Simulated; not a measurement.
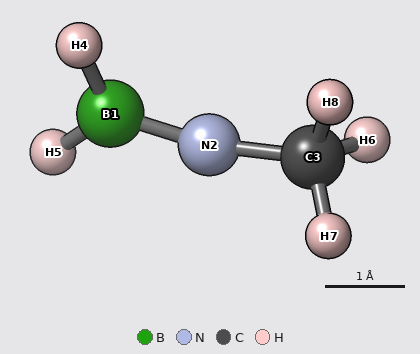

The structure (ball-and-stick view, seen at a tilt; atoms are numbered from 1 in the order of the input). Bond lengths as drawn: B–H 1.20 to 1.21 Å, B–N 1.33 Å, C–H 1.10 Å and C–N 1.39 Å.

## Two runs on CH$_{5}$BN

System: CH$_{5}$BN, multiplicity 2.
Method of run 1: UKS wB97M-V/def2-SVP.

The geometry comes from this level: PBE0-D4/def2-TZVP. Text and figures count atoms from 1; the logs count them from 0 in places.

### Input file, run 1
```yaml
crystal:
  periodic: [false, false, false]
  atoms:
    - {symbol: B, position_ang: [-0.373897, 1.096112, -0.964989]}
    - {symbol: N, position_ang: [0.058473, 0.275617, -0.008733]}
    - {symbol: C, position_ang: [0.339565, -0.835890, 0.776791]}
    - {symbol: H, position_ang: [-1.007771, 0.632315, -1.885444]}
    - {symbol: H, position_ang: [-0.143047, 2.276448, -0.921567]}
    - {symbol: H, position_ang: [-0.096385, -0.755029, 1.778568]}
    - {symbol: H, position_ang: [1.416208, -1.018163, 0.865292]}
    - {symbol: H, position_ang: [-0.101045, -1.728611, 0.304382]}
basis:
  gaussian: {orbitals: def2-SVP}
magnetization: {spin_polarized: true, initial_magnetization: 1}
hamiltonian: {xc: {name: wB97M-V}}
output: {orbitals: {seedname: orbitals}}
```

Hardware: 2 CPU threads, shared host.

### Output (run 1)
```
Functional definition: wB97M-V
  parameter omega = 0.3/bohr
  parameter cx = 0.15
  parameter cx01 = 1.007
  parameter cx10 = 0.259
  parameter css00 = 0.443
  parameter css04 = -1.437
  parameter css10 = -4.535
  parameter css20 = -3.390
  parameter css43 = 4.278
  parameter cos00 = 1.000
  parameter cos10 = 1.358
  parameter cos20 = 2.924
  parameter cos21 = -8.812
  parameter cos60 = -1.390
  parameter cos61 = 9.142
  parameter b = 6.0
  parameter c = 0.01
  gx(w, u) = 1 - cx + cx01*u + cx10*w
  gss(w, u) = css00 + css04*u^4 + css10*w + css20*w^2 + css43*w^4*u^3
  gos(w, u) = cos00 + cos10*w + (cos20 + cos21*u)*w^2 + (cos60 + cos61*u)*w^6
  exchange = spin_sum(e_x_unif_sr(omega)*gx(b97_w, b97_u_x)) + cx*exact_x_sr(omega) + exact_x_lr(omega)
  correlation = spin_sum(e_c_pw_mod_same_spin*gss(b97_w, b97_u_same))
      + integral(e_c_pw_mod_opposite_spin*gos(b97_w_opposite, b97_u_opposite)) + vv10(b, c)
774 factors; their error is unknown
206 factors; integrals over basis functions are off by at most 1.4e-5 eV
mean field evaluation 1: about -3276.4965 eV, gradient 2.2e1 eV
mean field evaluation 2: about -3276.7105 eV, gradient 2.3e1 eV
mean field evaluation 4: about -3279.0462 eV, gradient 1.0e0 eV
mean field evaluation 8: about -3279.0652 eV, gradient 5.2e-2 eV
mean field evaluation 16: about -3279.0513 eV, gradient 3.5e-4 eV
mean field -3279.05132463 eV, -120.5029135592 hartree, gradient 5.3e-5 eV, S^2 0.757718; 0 other end points of the search recorded, 0 dependent functions left out
reference -3279.05136236 eV, -120.5029149461 hartree; 12, 11 occupied and 55, 56 virtual orbitals, 774 factors
Total energy: -3279.05136236 eV, -120.5029149461 hartree
```

The input of run 2 differs as follows (lines with − go, lines with + come):
```diff
-  gaussian: {orbitals: def2-SVP}
+  gaussian: {orbitals: "def2-QZVPP.json"}
```

What does this change do to the results?

The total energy of run 2 is 92.3 kcal/mol lower, which measures the change of settings and not a stability. The HOMO goes from −9.14 to −9.25 eV. The LUMO goes from −0.48 to −0.65 eV. The basis functions go from 67 to 321.

### Output (run 2)
```
Functional definition: wB97M-V
  parameter omega = 0.3/bohr
  parameter cx = 0.15
  parameter cx01 = 1.007
  parameter cx10 = 0.259
  parameter css00 = 0.443
  parameter css04 = -1.437
  parameter css10 = -4.535
  parameter css20 = -3.390
  parameter css43 = 4.278
  parameter cos00 = 1.000
  parameter cos10 = 1.358
  parameter cos20 = 2.924
  parameter cos21 = -8.812
  parameter cos60 = -1.390
  parameter cos61 = 9.142
  parameter b = 6.0
  parameter c = 0.01
  gx(w, u) = 1 - cx + cx01*u + cx10*w
  gss(w, u) = css00 + css04*u^4 + css10*w + css20*w^2 + css43*w^4*u^3
  gos(w, u) = cos00 + cos10*w + (cos20 + cos21*u)*w^2 + (cos60 + cos61*u)*w^6
  exchange = spin_sum(e_x_unif_sr(omega)*gx(b97_w, b97_u_x)) + cx*exact_x_sr(omega) + exact_x_lr(omega)
  correlation = spin_sum(e_c_pw_mod_same_spin*gss(b97_w, b97_u_same))
      + integral(e_c_pw_mod_opposite_spin*gos(b97_w_opposite, b97_u_opposite)) + vv10(b, c)
861 factors; their error is unknown
270 factors; integrals over basis functions are off by at most 9.9e-6 eV
mean field evaluation 1: about -3278.5158 eV, gradient 3.2e1 eV
mean field evaluation 2: about -3278.1216 eV, gradient 3.4e1 eV
mean field evaluation 4: about -3283.0214 eV, gradient 1.5e0 eV
mean field evaluation 8: about -3283.0541 eV, gradient 7.7e-2 eV
mean field evaluation 16: about -3283.0517 eV, gradient 4.9e-4 eV
mean field -3283.05169746 eV, -120.6499245494 hartree, gradient 7.6e-5 eV, S^2 0.757603; 0 other end points of the search recorded, 0 dependent functions left out
reference -3283.05175814 eV, -120.6499267791 hartree; 12, 11 occupied and 309, 310 virtual orbitals, 861 factors
Total energy: -3283.05175814 eV, -120.6499267791 hartree
```

### The two runs side by side

| quantity | run 1 | run 2 |
| --- | --- | --- |
| outcome | converged | converged |
| total energy (hartree) | −120.502915 | −120.649927 |
| HOMO (eV) | −9.14 | −9.25 |
| LUMO (eV) | −0.48 | −0.65 |
| ⟨S²⟩ | 0.758 | 0.758 |
| basis functions | 67 | 321 |
| wall time (shared host) | 2.7 s | 12 s |
